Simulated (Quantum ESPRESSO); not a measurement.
# Energy and gap at +3 % biaxial strain: 1T-SrI2, 1 layer

**Set-up.** Quantum ESPRESSO 7.5 driven by ASE, PBE, GBRV ultrasoft, ESM (bc1); atomic heights clamped; cell area 20.232 Å² at zero strain.

```
strain (%)  energy (meV a cell)  gap on the mesh (eV)
        −3                39.57                 4.219
      −1.5                 9.69                 4.289
         0                 0.00                 4.347
      +1.5                 8.49                 4.372
```

One more run was made and is withheld. What are energy and gap at +3 %, and how stiff is the sheet?

**Fit.** About zero, E'' = (9.69 + 8.49 − 2 × 0.00)/1.5² = 8.08 meV per %² and E' = (8.49 − 9.69)/3 = −0.40 meV per %. With E = A K ε², where K = (C11 + C22)/2 + C12 (C11 + C12 for a hexagonal sheet), K = 8.08 × 10/(2 × 20.232) × 16.02 = 32 N/m. The parabola gives E(+3 %) = 0.00 + 3 × (−0.40) + 4.5 × 8.08 = 35.2 meV. Continuing the last slope, the gap is 2 × 4.372 − 4.347 = 4.397 eV.

What the calculation gave: E = 33.2 meV and the gap 4.328 eV. The parabola misses by +2.0 meV, too high, since bonds soften under tension. The gap's line misses by +0.069 eV: the gap is not linear in strain.

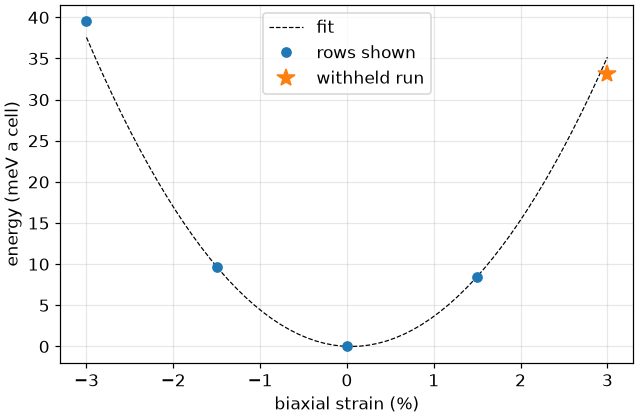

The rows shown, the fit and the withheld run.

Caveats: Clamped heights stiffen sheets with several planes. Semilocal gap, no spin-orbit coupling.

Cost of the run (Quantum ESPRESSO, whole script of 5 runs, PBE, SrI2, k-mesh 12×12×1, cutoff 40 Ry): 5.1 min of wall time on 4 MPI ranks of Arm Neoverse V2, shared host.

[Logs are printed without paths, hosts, clocks, repeated set-up lines and the standing remarks that a program may print on its own settings, such as how far it seeks lower states.]
